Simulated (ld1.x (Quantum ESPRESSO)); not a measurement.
**Pseudopotential generation for holmium: TM, LDA (PW92)**

Aim: build the potential from the settings below, then test how well it stands in for the atom: other configurations, scattering, ghost states and the plane-wave cutoff that it needs.

Program: ld1.x (Quantum ESPRESSO) 7.5. Reference atom: LDA (PW92), scalar-relativistic, spherical and spin-unpolarised. All values are calculated.

## Step 1: Settings

Typed settings, in words:

```
element                        : holmium (Ho, Z = 67)
type                           : norm-conserving Troullier–Martins (Kleinman–Bylander form)
frozen core                    : [Kr] 4d10
valence charge                 : 21
reference configuration        : 4f11 5s2 5p6 5d0 6s2 6p0
partial waves                  : 5s (bound): rc 1.30 bohr; 5p (bound): rc 2.15 bohr; 5d (bound, empty): rc 3.05 bohr; 4f (bound): rc 1.20 bohr
occupied shells without a wave : 6s
local potential                : all-electron potential smoothed inside 1.60 bohr (lloc = -2)
core correction                : not asked for
```

## Step 2: Generation

Ho.in

```
 &input
   title='Ho', zed=67., rel=1, dft='PW', iswitch=3,
   config='[Xe] 4f11 5d0 6s2 6p0',
   nld=4, rlderiv=3.30, eminld=-6.0, emaxld=5.0, deld=0.02
 /
 &inputp
   pseudotype=2, tm=.true., lloc=-2, rcloc=1.60,
   nlcc=.false.,
   file_pseudopw='Ho.UPF', file_wfcaegen='ae.wfc', file_wfcncgen='nc.wfc', file_beta='beta', file_chi='chi'
 /
4
5S  1  0   2.00   0.00  1.30  1.30  0.0
5P  2  1   6.00   0.00  2.15  2.15  0.0
5D  3  2   0.00   0.00  3.05  3.05  0.0
4F  4  3  11.00   0.00  1.20  1.20  0.0
 &test
   configts(1)='4f11 5s2 5p6 5d0 6s2 6p0'
 /
```

Launch:

```sh
ld1.x < Ho.in > Ho.out
```

Output in Ho.out (without the banner and most projector matrices):

```text
     Program LD1 v.7.5
     --------------------------- All-electron run ----------------------------

     Ho
     scalar relativistic calculation

     atomic number is 67.00
     dft =PW   lsd =0 sic =0 latt =0  beta=0.20 tr2=1.0E-14
     Exchange-correlation= PW
                           (   1   4   0   0   0   0   0)
     mesh =1265 r(mesh) =  99.01857 a.u. xmin = -7.00 dx = 0.01250
     1 Ry =  13.60569312 eV, c = 137.03599908

     n l     nl                  e(Ry)          e(Ha)          e(eV)
     1 0     1S 1( 2.00)     -4075.5294     -2037.7647    -55450.4025
     2 0     2S 1( 2.00)      -681.7769      -340.8885     -9276.0474
     2 1     2P 1( 6.00)      -604.2294      -302.1147     -8220.9601
     3 0     3S 1( 2.00)      -152.2304       -76.1152     -2071.2001
     3 1     3P 1( 6.00)      -128.5359       -64.2679     -1748.8194
     4 0     4S 1( 2.00)       -30.0258       -15.0129      -408.5217
     4 1     4P 1( 6.00)       -22.2242       -11.1121      -302.3761
     3 2     3D 1(10.00)       -98.4167       -49.2084     -1339.0276
     5 0     5S 1( 2.00)        -3.7141        -1.8570       -50.5323
     5 1     5P 1( 6.00)        -1.9112        -0.9556       -26.0035
     4 2     4D 1(10.00)       -11.6869        -5.8434      -159.0077
     4 3     4F 1(11.00)        -0.2469        -0.1235        -3.3599
     5 2     5D 1( 0.00)        -0.0887        -0.0443        -1.2062
     6 0     6S 1( 2.00)        -0.2896        -0.1448        -3.9404
     6 1     6P 1( 0.00)        -0.0878        -0.0439        -1.1950

     final scf error:  4.4E-15 reached in  28 iterations

     Etot =  -25216.538561 Ry,  -12608.269280 Ha, -343088.485279 eV

     Ekin =   27267.763750 Ry,   13633.881875 Ha,  370996.825730 eV
     Encl =  -61815.711638 Ry,  -30907.855819 Ha, -841045.602728 eV
     Eh   =    9855.729708 Ry,    4927.864854 Ha,  134094.033904 eV
     Exc  =    -524.320380 Ry,    -262.160190 Ha,   -7133.742185 eV

     normalization and overlap integrals

     s(1S/1S) =  1.000000  <r> =   0.0208  <r2> =    0.0006  r(max) =   0.0132
     s(2S/2S) =  1.000000  <r> =   0.0881  <r2> =    0.0092  r(max) =   0.0749
     s(2P/2P) =  1.000000  <r> =   0.0781  <r2> =    0.0074  r(max) =   0.0605
     s(3S/3S) =  1.000000  <r> =   0.2301  <r2> =    0.0605  r(max) =   0.2113
     s(3P/3P) =  1.000000  <r> =   0.2290  <r2> =    0.0608  r(max) =   0.2086
     s(4S/4S) =  1.000000  <r> =   0.5191  <r2> =    0.3043  r(max) =   0.4821
     s(4P/4P) =  1.000000  <r> =   0.5504  <r2> =    0.3449  r(max) =   0.5068
     s(3D/3D) =  1.000000  <r> =   0.2079  <r2> =    0.0508  r(max) =   0.1687
     s(5S/5S) =  1.000000  <r> =   1.2760  <r2> =    1.8364  r(max) =   1.1278
     s(5P/5P) =  1.000000  <r> =   1.5231  <r2> =    2.6507  r(max) =   1.2941
     s(4D/4D) =  1.000000  <r> =   0.5967  <r2> =    0.4137  r(max) =   0.5196
     s(4F/4F) =  1.000000  <r> =   0.8556  <r2> =    1.0298  r(max) =   0.5196
     s(5D/5D) =  1.000000  <r> =   3.4694  <r2> =   15.5866  r(max) =   2.1336
     s(6S/6S) =  1.000000  <r> =   4.0091  <r2> =   18.3458  r(max) =   3.3461
     s(6P/6P) =  1.000000  <r> =   5.7996  <r2> =   38.8700  r(max) =   4.7484

     ------------------------ End of All-electron run ------------------------

     --------------------- Generating NC pseudopotential ---------------------

      Generating local potential from pseudized AE potential:
      Matching radius rcloc =   1.6000
      Enforcing V''(0)=0 (lloc=-2)

      Local pseudo, rcloc= 1.600 Estimated cut-off energy=    12.49 Ry

      Wfc   5S  rcut= 1.310  Using Troullier-Martins method

      Wfc   5P  rcut= 2.160  Using Troullier-Martins method

      Wfc   5D  rcut= 3.066  Using Troullier-Martins method

      Wfc   4F  rcut= 1.186  Using Troullier-Martins method

     ------------------- End of pseudopotential generation -------------------

     [... the all-electron block is printed once more ...]


     Computing logarithmic derivative in   3.28405
     Computing logarithmic derivative in   3.28405
     Computing the partial wave expansion
     R is outside the sphere for l=    0 j= 0.00
     R is outside the sphere for l=    1 j= 0.00
     R is outside the sphere for l=    2 j= 0.00
     R is outside the sphere for l=    3 j= 0.00

     ---------------------- Testing the pseudopotential ----------------------

     Ho
     scalar relativistic calculation

     atomic number is 67.00   valence charge is 21.00
     dft =PW   lsd =0 sic =0 latt =0  beta=0.20 tr2=1.0E-14
     mesh =1265 r(mesh) =  99.01857 xmin = -7.00 dx = 0.01250

     n l     nl             e AE (Ry)        e PS (Ry)    De AE-PS (Ry)
     4 3     4F   1(11.00)       -0.24695       -0.24693       -0.00001
     1 0     5S   1( 2.00)       -3.71406       -3.71410        0.00005
     2 1     5P   1( 6.00)       -1.91122       -1.91122        0.00000
     3 2     5D   1( 0.00)       -0.08866       -0.08866       -0.00000
     2 0     6S   1( 2.00)       -0.28962       -0.28509       -0.00453
     3 1     6P   1( 0.00)       -0.08783       -0.08874        0.00091

     eps = 2.8E-16  iter = 16

     Etot =  -25216.538561 Ry,  -12608.269280 Ha, -343088.485279 eV
     Etotps =  -330.860598 Ry,    -165.430299 Ha,   -4501.587767 eV

     Ekin =     383.065027 Ry,     191.532513 Ha,    5211.865203 eV
     Encl =    -725.722812 Ry,    -362.861406 Ha,   -9873.961876 eV
     Ehrt =     318.790759 Ry,     159.395380 Ha,    4337.369238 eV
     Ecxc =     -32.114988 Ry,     -16.057494 Ha,    -436.946667 eV
     Epseu=    -274.878584 Ry,    -137.439292 Ha,   -3739.913665 eV

     ---------------------- End of pseudopotential test ----------------------
```

Run time: 4 s. Hardware: 1 thread of AMD EPYC 9R45, shared host. (Generation and the later configuration tests together.)

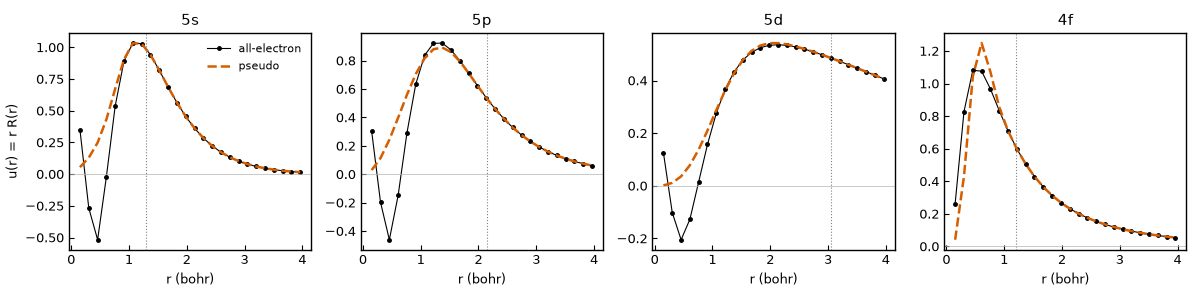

Bound waves of the atom and their pseudo partners (5s, 5p, 5d, 4f), with the matching radii dotted. The curves join 26 sampled radii, too few to resolve the innermost nodes.

(Continued in part 2 of 2.)
